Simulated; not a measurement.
# Stack of 1T-MgBr2 under 1T-PtTe2, upper layer turned by 180° in a perpendicular field, part 2 of 2

Aim: how the stack of 1T-MgBr2 under 1T-PtTe2, upper layer turned by 180° screens a field along its normal, and what the field does to its bands. A positive field points along +c.

Plane-wave DFT, PBE-D3(BJ), built-in PAW.

So far. Step 2 (Relaxation): The lattice constant a goes from 3.950 to 3.927 Å.

## 3. Atoms held, field 0, start network

A sawtooth potential applies the field, turning back in the middle of the vacuum. With the dipole correction the typed value is the field outside the slab. The induced dipole is small, so the SCF threshold is tight.

The cell differs from the one that the last finished run ended in (c 47.375 → 27.081 Å).

File input.yaml:

```yaml
crystal:
  lattice:
    - [3.9269121551, 0.0, 0.0]
    - [-1.9634560775, 3.4008056847, 0.0]
    - [0.0, 0.0, 27.0811749449]
  atoms:
    - { symbol: Br, position: [0.6666666667, 0.3333333333, 0.3323341775] }
    - { symbol: Mg, position: [0.0, 0.0, 0.38691814] }
    - { symbol: Br, position: [0.3333333333, 0.6666666667, 0.4413085248] }
    - { symbol: Te, position: [0.6666666667, 0.3333333333, 0.5620213004] }
    - { symbol: Pt, position: [0.3333333333, 0.6666666667, 0.6147260328] }
    - { symbol: Te, position: [0.0, 0.0, 0.6676658225] }
kpoints:
  mp_grid: { grid: [12, 12, 1] }
  band_path:
    path: [[0, 0, 0], [0.5, 0, 0], [0.33333333, 0.33333333, 0], [0, 0, 0]]
    npoints: 16
hamiltonian:
  xc: pbe
  dispersion: d3bj
scf:
  occupations: { method: fermi_dirac, width: 0.02585 }
  convergence: { dr2_threshold: 1.0e-10 }
efield:
  axis: 3
  dipole_correction: true
  ramp_position: 0.97
  ramp_width: 0.06
  amplitude: 0
output:
  dos: { projected: true, e_range: [-6, 5] }
  write_potential: true
  write_density: true
  volumetric_format: npy
  elf: true
```

The run is started by

```console
$ dft run input.yaml --threads 4 --pin off --max-ram 8192MiB --backend cpu --events-out ev --progress --plain --runs-dir out
```

Numbers of over 12 decimals in the logs are rounded to 6 here.

Output:

```text
[...]
Crystal: 6 atoms, lattice volume = 361.660 Å³
Basis set: ecut = 420 eV, 7183 PW (Γ)
Bands: 45, of which v1, the nominal top of the filled ones, is band 37 counted from 1 (36 counted from 0)
Symmetry: 6 space group operations
[...]
k-points: 19 of 144 (time reversal used)
[...]
SCF iter   1: F=—  HF=-33980.504250 eV  |F-HF|=—  |Δ(HF+E_count)|=         —  Δρ=1.99e-3  dr2=2.73e-2  ethr=1.77e-3  p=0.014 e·Å  D=6.83e-3 V/Å  ΔV_dip=-0.18 eV  dr2_dipole=5.90e-3  V_vac-E_F(+/−)=4.33/4.51 eV  ⟨swp⟩=13.0  Hψ=4599  notcnv=0  defer=6
efield: sawtooth ramp at fractional position 0.9700 (set: `efield.ramp_position`, or a place that a band, a saddle search or an elastic batch's reference lends), width 0.0600; the density the first Hamiltonian is built on has a dipole p = 0.014 e·Å; the dipole correction subtracts the counter field D = 6.83e-3 V/Å, which shifts the + side's vacuum level by -0.18 eV against the − side's; the planar-averaged density in the ramp window peaks in size at 8.2e-6 e/Å³
[...]
SCF iter   2: F=—  HF=-33980.507410 eV  |F-HF|=—  |Δ(HF+E_count)|=   3.16e-3  Δρ=1.41e-3  dr2=5.45e-2  ethr=3.68e-5  p=-0.016 e·Å  D=-8.20e-3 V/Å  ΔV_dip=0.22 eV  dr2_dipole=7.64e-3  V_vac-E_F(+/−)=4.45/4.23 eV  ⟨swp⟩=3.8  Hψ=1724  notcnv=0  defer=50
[...]
SCF iter  13: F=-33980.502897 eV  HF=-33980.502897 eV  |F-HF|=4.37e-11  |Δ(HF+E_count)|=  6.55e-11  Δρ=3.50e-8  dr2=1.05e-11  ethr=1.00e-12  p=-0.011 e·Å  D=-5.43e-3 V/Å  ΔV_dip=0.15 eV  dr2_dipole=1.13e-13  V_vac-E_F(+/−)=4.32/4.17 eV  ⟨swp⟩=2.0  Hψ=1265  notcnv=0
SCF 1 converged in 13 iterations: F = -33980.502897 eV  dr2 = 1.05e-11
[...]
NSCF: frozen V_eff on 49 k-points
efield: sawtooth ramp at fractional position 0.9700 (kept from the solve that this one continues, or follows in the run), width 0.0600; the density the first Hamiltonian is built on has a dipole p = -0.011 e·Å; the dipole correction subtracts the counter field D = -5.43e-3 V/Å, which shifts the + side's vacuum level by +0.15 eV against the − side's; the planar-averaged density in the ramp window peaks in size at 6.2e-7 e/Å³
[...]
SCF converged after 13 iterations
Free energy (F): -33980.502897 eV
[...]
Internal energy: -33980.502895 eV  (E = F + TS)
E sigma→0 (E₀):  -33980.502896 eV
Entropy (-TS):   -0.000002 eV (-0.000 meV/atom)
Fermi energy:    1.614678 eV
Dipole field:    D = -0.005428 V/Å  (p = -0.010849 e·Å, saw-weighted, corrected)
Work function:   Φ+ = 4.3186 eV   Φ− = 4.1716 eV
Levels:          The Fermi level and band energies are counted from a zero that moves with the ramp; work functions are not
[...]
--- Band table (eV; the first three rows and the last of 19) ---
  k-point 0: bands = [... 33 lower, -0.7865, 0.5202, 1.3695, 1.3695, 3.2101, 3.7082, 3.7082, 4.2980, ... 4 higher]
  k-point 1: bands = [... 33 lower, -0.9107, 0.6338, 1.0969, 1.3084, 3.1258, 3.4729, 3.5791, 4.5612, ... 4 higher]
  k-point 2: bands = [... 33 lower, -1.2593, 0.5542, 0.8723, 1.0768, 2.2746, 3.3668, 3.9907, 5.0747, ... 4 higher]
  k-point 18: bands = [... 33 lower, -1.9161, -1.3722, -0.4409, -0.4333, 2.2151, 2.2310, 4.7110, 5.5053, ... 4 higher]
```

The job ended after 33 s (4 threads of Intel Xeon at 2.50GHz (Skylake/Cascade Lake), shared host; peak memory 1 GiB).

This step gave:

```yaml
dipole_along_the_normal: -0.01085 e·Å
gap_along_the_path: 0.5127 eV
smallest_direct_gap_along_the_path: 1.156 eV
step_between_the_vacuum_levels: 0.1470 eV
ionisation_energy_upper_face: 4.564 eV
electron_affinity_upper_face: 4.051 eV
ionisation_energy_lower_face: 4.417 eV
gap_the_smaller_of_path_and_mesh: 0.5127 eV
```

Running mean over a fixed 2.7 Å (it still follows the layers) of the planar mean; the ramp of the sawtooth is left out. Electron's electrostatic potential energy less the Fermi level against z:

| z (Å) | electron's electrostatic potential energy less the Fermi level (eV) |
| --- | --- |
| 4 | 4.17 |
| 6 | 4.15 |
| 8 | -0.812 |
| 10 | -6.63 |
| 12 | -4.30 |
| 14 | 1.02 |
| 16 | -6.42 |
| 18 | -3.73 |
| 20 | 2.97 |
| 22 | 4.31 |

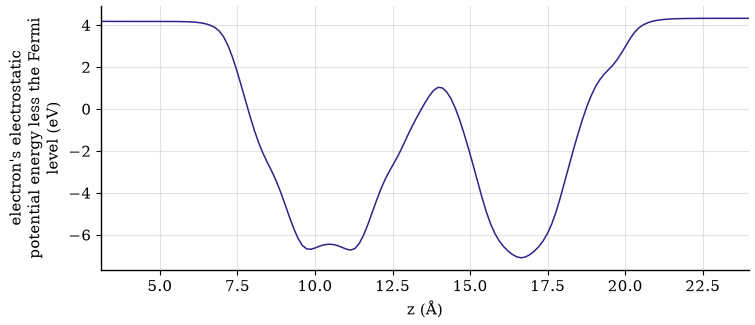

Electron's electrostatic potential energy less the Fermi level, plotted against z.

The density of states has structure finer than the step of the table below, so its rows give means over 0.25 eV, whole bins alone (the curve runs from -6 to 2.24 eV). Peaks (eV: height): -5.340: 14.0, -4.480: 16.1, -4.240: 16.9, -3.740: 15.6, -3.680: 14.0, -3.520: 18.9, -3.270: 25.8.

Table of density of states by energy, zero at the Fermi level of the run, which the smearing sets inside the gap; means over each step:

| energy (eV) | density of states (states/eV a cell) |
| --- | --- |
| -5.75 | 4.85 |
| -5.50 | 8.25 |
| -5.25 | 7.66 |
| -5.00 | 6.24 |
| -4.75 | 5.05 |
| -4.50 | 7.37 |
| -4.25 | 9.83 |
| -4.00 | 7.82 |
| -3.75 | 9.95 |
| -3.50 | 9.89 |
| -3.25 | 6.48 |
| -3.00 | 2.91 |
| -2.75 | 1.38 |
| -2.50 | 1.02 |
| -2.25 | 3.56 |
| -2.00 | 3.31 |
| -1.75 | 2.74 |
| -1.50 | 2.25 |
| -1.25 | 2.01 |
| -1.00 | 2.66 |
| -0.75 | 1.69 |
| -0.50 | 1.05 |
| -0.25 | 0.318 |
| 0.00 | 0 |
| 0.25 | 0.339 |
| 0.50 | 2.67 |
| 0.75 | 2.71 |
| 1.00 | 2.08 |
| 1.25 | 4.16 |
| 1.50 | 2.77 |
| 1.75 | 1.10 |
| 2.00 | 0.555 |

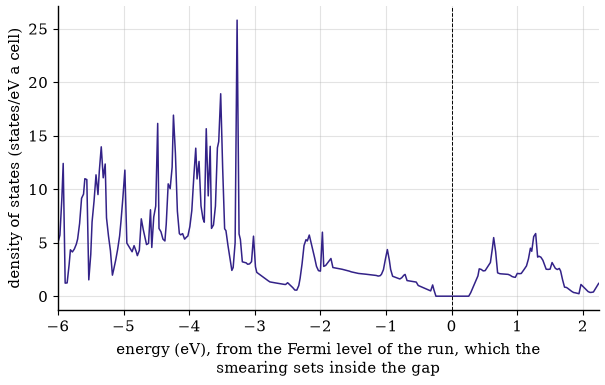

Density of states, plotted against energy.

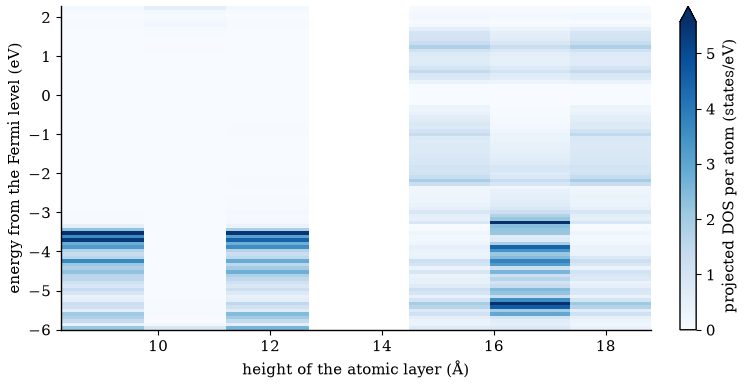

Projected DOS per atom over height of the atomic layer and energy from the Fermi level. Layers: Br Mg Br Te Pt Te from below.

Electronic bands along the path, in eV, zero at the Fermi level of the run, which the smearing sets inside the gap:

| point | band 34 | band 35 | band 36 | band 37 | band 38 | band 39 | band 40 | band 41 |
| --- | --- | --- | --- | --- | --- | --- | --- | --- |
| Γ | -2.40 | -1.09 | -0.25 | -0.25 | 1.60 | 2.09 | 2.09 | 2.68 |
| M | -3.32 | -3.04 | -2.32 | -2.20 | 1.27 | 1.71 | 2.16 | 2.76 |
| K | -3.53 | -2.99 | -2.06 | -2.05 | 0.60 | 0.62 | 3.10 | 3.89 |
| Γ | -2.40 | -1.09 | -0.25 | -0.25 | 1.60 | 2.09 | 2.09 | 2.68 |

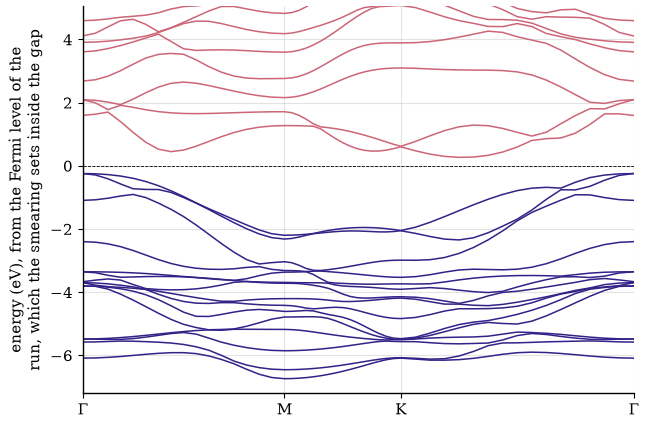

Electronic bands along the path; lines of filled and empty bands in two colours.

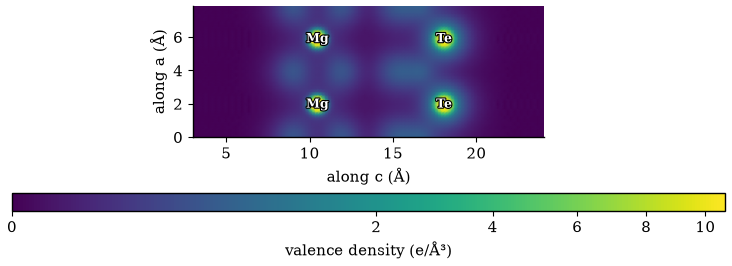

Valence density in the ca plane at fractional y = 0.000, with atoms of Mg and Te within 0.2 Å of it. It is the smooth field of the valence electrons, not physical close to the nuclei. The map starts off the cell's origin, so that atoms lie inside it. The colour scale is stretched toward low values. The far vacuum is left out of the map.

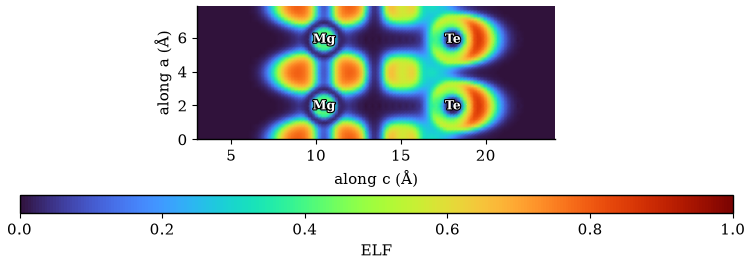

ELF in the ca plane at fractional y = 0.000, with atoms of Mg and Te within 0.2 Å of it. It is the smooth field of the valence electrons, not physical close to the nuclei. The map starts off the cell's origin, so that atoms lie inside it. The far vacuum is left out of the map.

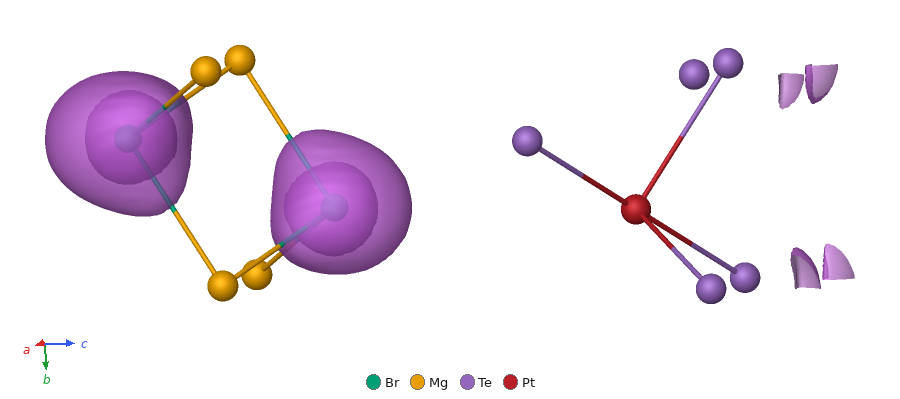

Surface of ELF = 0.83. Bonds to atoms that aren't drawn are left out.

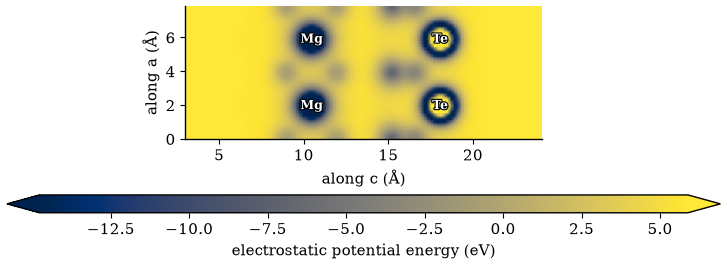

Electrostatic potential energy in the ca plane at fractional y = 0.000, with atoms of Mg and Te within 0.2 Å of it. With pseudopotentials it is smooth inside the atoms' cores, unlike the true potential. The map starts off the cell's origin, so that atoms lie inside it. The far vacuum is left out of the map.

The gap is 0.51 eV, with the valence edge 4.56 eV and the conduction edge 4.05 eV under the upper vacuum level. Spin-orbit coupling, left out in this run, matters for the bands of elements this heavy.

## 4. Single point, field 0.1 V/Å

input.yaml, as its differences from that of step 3:

```diff
@@ -26,7 +26,6 @@
   dipole_correction: true
-  ramp_position: 0.97
-  ramp_width: 0.06
-  amplitude: 0
+  ramp_position: 0.966
+  ramp_width: 0.0746
+  amplitude: 0.1
 output:
-  dos: { projected: true, e_range: [-6, 5] }
   write_potential: true
@@ -34,2 +33 @@
   volumetric_format: npy
-  elf: true
```

Output:

```text
[...]
Crystal: 6 atoms, lattice volume = 361.660 Å³
Basis set: ecut = 420 eV, 7183 PW (Γ)
Bands: 45, of which v1, the nominal top of the filled ones, is band 37 counted from 1 (36 counted from 0)
Symmetry: 6 space group operations
[...]
k-points: 19 of 144 (time reversal used)
[...]
k-point 0: bands = [... 33 lower, -0.7110, 0.5923, 1.4467, 1.4467, 3.1481, 3.7854, 3.7854, 4.2479, ... 4 higher]
  k-point 1: bands = [... 33 lower, -0.8358, 0.7091, 1.1723, 1.3856, 3.1962, 3.4155, 3.6563, 4.5091, ... 4 higher]
  k-point 2: bands = [... 33 lower, -1.1846, 0.6345, 0.9456, 1.1540, 2.3510, 3.4440, 3.9257, 5.0006, ... 4 higher]
  k-point 18: bands = [... 33 lower, -1.8398, -1.3047, -0.3604, -0.3601, 2.2895, 2.3102, 4.6607, 5.5715, ... 4 higher]
[key lines of the parts left out:]
SCF converged after 14 iterations
Free energy (F): -33980.505452 eV
Fermi energy:    1.691858 eV
Dipole field:    D = 0.030994 V/Å  (p = 0.061945 e·Å, saw-weighted, corrected)
```

Wall time 34 s (4 threads); peak memory 0.93 GiB.

The dipole is 0.0619 e·Å, 0.0728 e·Å from its value without field, and the gap 0.513 eV.

## 5. Single point, field -0.1 V/Å

input.yaml, as its differences from that of step 4:

```diff
@@ -28,3 +28,3 @@
   ramp_width: 0.0746
-  amplitude: 0.1
+  amplitude: -0.1
 output:
```

Output:

```text
[...]
Crystal: 6 atoms, lattice volume = 361.660 Å³
Basis set: ecut = 420 eV, 7183 PW (Γ)
Bands: 45, of which v1, the nominal top of the filled ones, is band 37 counted from 1 (36 counted from 0)
Symmetry: 6 space group operations
[...]
k-points: 19 of 144 (time reversal used)
[...]
k-point 0: bands = [... 33 lower, -0.8640, 0.4461, 1.2899, 1.2899, 3.2668, 3.6287, 3.6287, 4.3471, ... 4 higher]
  k-point 1: bands = [... 33 lower, -0.9873, 0.5562, 1.0193, 1.2289, 3.0491, 3.4995, 3.5286, 4.6113, ... 4 higher]
  k-point 2: bands = [... 33 lower, -1.3354, 0.4710, 0.7972, 0.9973, 2.1958, 3.2872, 4.0500, 5.1350, ... 4 higher]
  k-point 18: bands = [... 33 lower, -1.9942, -1.4396, -0.5238, -0.5086, 2.1383, 2.1495, 4.7591, 5.4335, ... 4 higher]
[key lines of the parts left out:]
SCF converged after 13 iterations
Free energy (F): -33980.507623 eV
Fermi energy:    1.535170 eV
Dipole field:    D = -0.041863 V/Å  (p = -0.083670 e·Å, saw-weighted, corrected)
```

Wall time 34 s (4 threads); peak memory 0.93 GiB; 2.1 min of CPU time.

The dipole is -0.0837 e·Å, -0.0728 e·Å from its value without field, and the gap 0.513 eV.

## 6. Response, atoms held

This step: plane-wave DFT, PBE-D3(BJ), built-in PAW; response to a field along the normal, atoms held.

The dipoles give the slope, and the difference of two potentials shows where the field is screened.

Numbers from this step:

```yaml
equivalent_conductor_thickness_p_eps_0ae: 9.865 Å
distance_between_the_outer_atoms: 9.081 Å
```

The dipole of the cell by applied field:

| applied field (V/Å) | dipole of the cell (e·Å) |
| --- | --- |
| -0.1000 | -0.0837 |
| 0.0000 | -0.0108 |
| 0.1000 | 0.0619 |

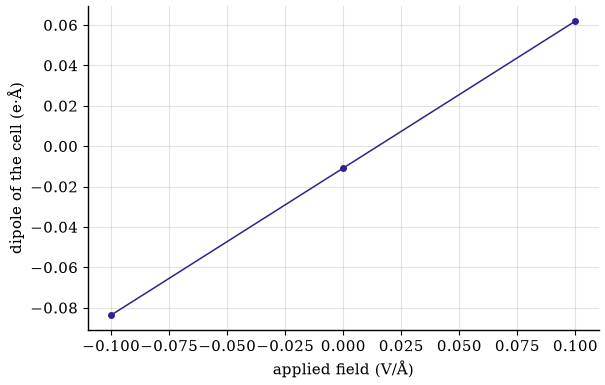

Dipole of the cell against applied field.

Local field over the applied field, running mean. From the potentials at -0.1 and 0.1 V/Å; running mean over 2.8 Å. Table of local field over applied field by z:

| z (Å) | local field over applied field |
| --- | --- |
| 5 | 0.997 |
| 6 | 0.970 |
| 7 | 0.818 |
| 8 | 0.525 |
| 9 | 0.291 |
| 10 | 0.222 |
| 11 | 0.220 |
| 12 | 0.258 |
| 13 | 0.327 |
| 14 | 0.309 |
| 15 | 0.151 |
| 16 | 0.0239 |
| 17 | 0.00898 |
| 18 | 0.0994 |
| 19 | 0.356 |
| 20 | 0.673 |
| 21 | 0.907 |
| 22 | 0.983 |

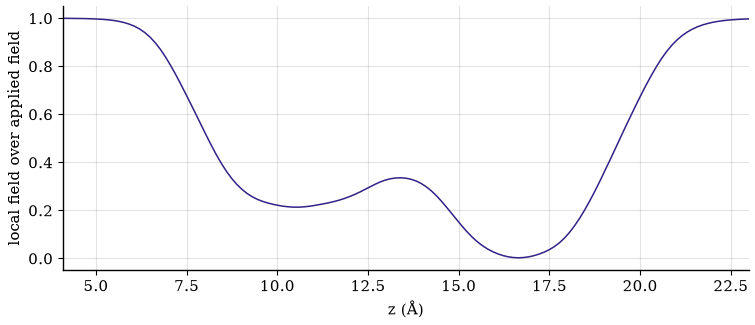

Local field over applied field, plotted against z.

The induced electron density oscillates, so the rows of the table below give means over windows of 1 Å about each position, cut where the curve ends. Its maxima inside the range that stand out by 2 % of the span (Å: e/Å³ per V/Å): 8.0: 0.00356, 11.0: 0.00206, 14.1: 0.00234, 16.5: 1.0e-4, 17.1: 1.6e-4. Its minima: 9.9: -0.00207, 12.8: -0.00240, 16.1: -1.2e-4, 16.8: -4.0e-5, 19.3: -0.00319.

Electrons, planar mean, per unit field. Induced electron density against z; means over each step:

| z (Å) | induced electron density (e/Å³ per V/Å) |
| --- | --- |
| 5 | 1.1e-5 |
| 6 | 1.3e-4 |
| 7 | 0.00103 |
| 8 | 0.00299 |
| 9 | 6.8e-4 |
| 10 | -0.00131 |
| 11 | 0.00134 |
| 12 | -6.6e-4 |
| 13 | -0.00156 |
| 14 | 0.00176 |
| 15 | 0.00107 |
| 16 | 5.1e-5 |
| 17 | 3.5e-5 |
| 18 | -6.9e-4 |
| 19 | -0.00233 |
| 20 | -0.00197 |
| 21 | -4.7e-4 |
| 22 | -8.1e-5 |

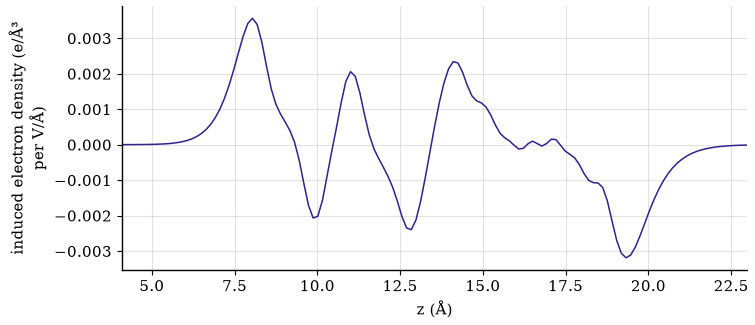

Induced electron density, plotted against z.

The smaller of the gaps on the path and on the k-mesh, counted as 0 under 0.03 eV. The gap stays at 0.513 eV for applied field from -0.1 to 0.1 V/Å.

By hand: between -0.1 and 0.1 V/Å the dipole changes by 0.1456 e·Å, a slope of 0.7281 e·Å²/V. A perfect conductor of thickness t has p = ε₀AEt, so t = 180.95 × 0.7281 / 13.355 = 9.87 Å (e/ε₀ = 180.95 V·Å, A in Å²).

The induced dipole is that of a conductor 9.87 Å thick.

## 7. Outcome

```json
{
  "gap without field": "0.513 eV",
  "ionisation energy, upper face": "4.56 eV",
  "electron affinity, upper face": "4.05 eV",
  "step between the vacuum levels": "0.147 eV",
  "equivalent conductor thickness, atoms held": "9.87 Å"
}
```

**Reading.** The induced dipole equals that of a perfect conductor 9.87 Å thick, while the outer atoms lie 9.08 Å apart; an out-of-plane ε follows only once a thickness t is chosen, by 1 − 1/ε = 9.87 Å / t. The two faces differ: the vacuum level above lies 0.15 eV higher than the one below. The gap stays within 0.01 eV of 0.51 eV over the fields run, up to 0.1 V/Å in size. Semilocal functionals give gaps that are too small, and excitons are not included. Spin-orbit coupling is left out, which matters for the bands of elements this heavy.

[Logs are printed without paths, hosts, clocks, repeated set-up lines and the standing remarks that a program may print on its own settings, such as how far it seeks lower states.]

[Hosts, paths, dates, database ids (printed as entryN), source tags and the programs' standing remarks are cut or masked in the printed files.]

[Maps of the electrostatic potential energy from the program leave out the sawtooth potential of an applied field or a dipole correction, so their vacuum need not be flat; planar profiles and work functions include it.]
